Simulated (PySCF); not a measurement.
C3H7P

Input file:

```
{"job": {"kind": "nmr", "xc": "PBE0", "basis": "pcSseg-1"}, "charge": 0, "multiplicity": 1}
C      1.298042     0.175449    -0.157428
C      0.004315     0.096941     0.610606
C     -1.128093    -0.733959     0.084404
P     -1.480487     1.082220     0.094515
H      1.110963     0.173135    -1.230041
H      1.925565    -0.682772     0.083848
H      1.845542     1.081177     0.097350
H      0.142455     0.060943     1.688068
H     -1.686184    -1.331753     0.793468
H     -1.002184    -1.211548    -0.877494
H     -1.024510     1.292839    -1.213259
```

Command:

```sh
OMP_NUM_THREADS=1 python probes_run.py task.json out
```

Geometry: GFN2-xTB.

The calculation used PySCF 2.14.0, PBE0/pcSseg-1, SCF density, gas phase, non-relativistic.

What can the converged electron density and electron localisation function tell about the bonding?

Answer. C–C (1.50 Å): the density is about 1.7 e/Å³ at the midpoint; the ELF peaks at about 0.90 between the atoms; a covalent bond.
C–H (1.08 Å): ρ at the midpoint is about 2 e/Å³; the ELF climbs to about 1 towards the hydrogen, as it does in any bond to H: an ordinary covalent bond to hydrogen.

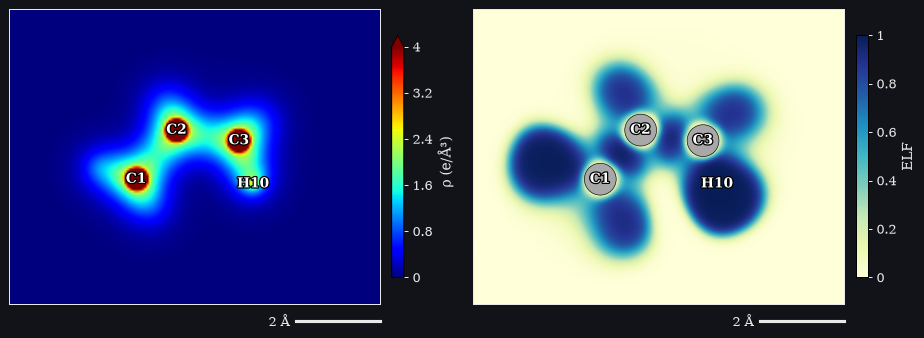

Computed electron density and electron localisation function on the plane of atoms C1, C2 and C3, in this order. Grey discs cover the atomic cores in the ELF map. 

Time and hardware: the PBE0/pcSseg-1 NMR shielding run behind this (11 atoms in its input) took 7.6 s of wall time on one thread of Arm Neoverse V2, with a peak memory of 0.5 GiB. The host was shared, so the time is rough.
